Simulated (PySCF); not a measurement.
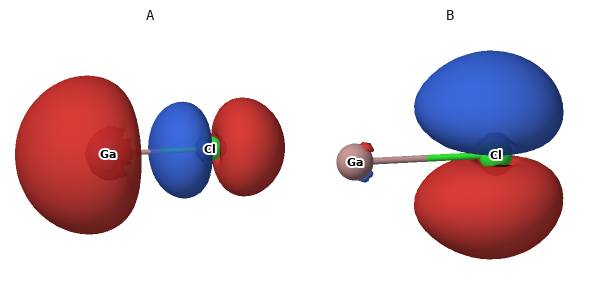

The picture shows: GaCl. Two frontier orbitals, each drawn at the value that holds 80 % of its norm (red and blue are the two phases), in no order; of a degenerate pair one member is drawn.

Theory: PBE0/def2-TZVPPD, non-relativistic Hamiltonian with scalar-relativistic core potentials where named, at a bond length of 2.223 Å (PySCF 2.14.0).

Label each orbital by symmetry, say whether it is occupied, and order them by energy.

Orbital B: π, occupied, −8.85 eV; mainly on Cl (95 %).
Orbital A: σ, occupied, −7.52 eV; shared between the atoms (Ga 70 %, Cl 30 %).
